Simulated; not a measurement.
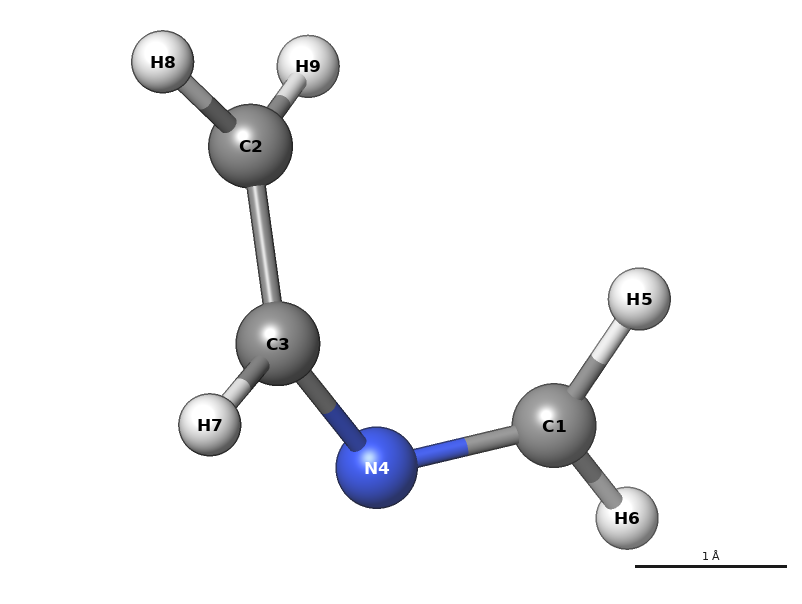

Numbered structure. The computed structure is the end point of a PBE0-D4/def2-TZVP optimisation. No frequency run is at hand to confirm it as a minimum.

Which atoms are bonded, and how long are the bonds?

```tsv
bond	length (Å)
C1–N4	1.261
C1–H5	1.097
C1–H6	1.089
C2–C3	1.330
C2–H8	1.082
C2–H9	1.084
C3–N4	1.391
C3–H7	1.087
```

Run time: the PBE0-D4/def2-TZVP run behind this (9 atoms in its input) took 24 s of wall time on 2 threads of Arm Neoverse V2. The host was shared, so the time is rough. The program was a development build.
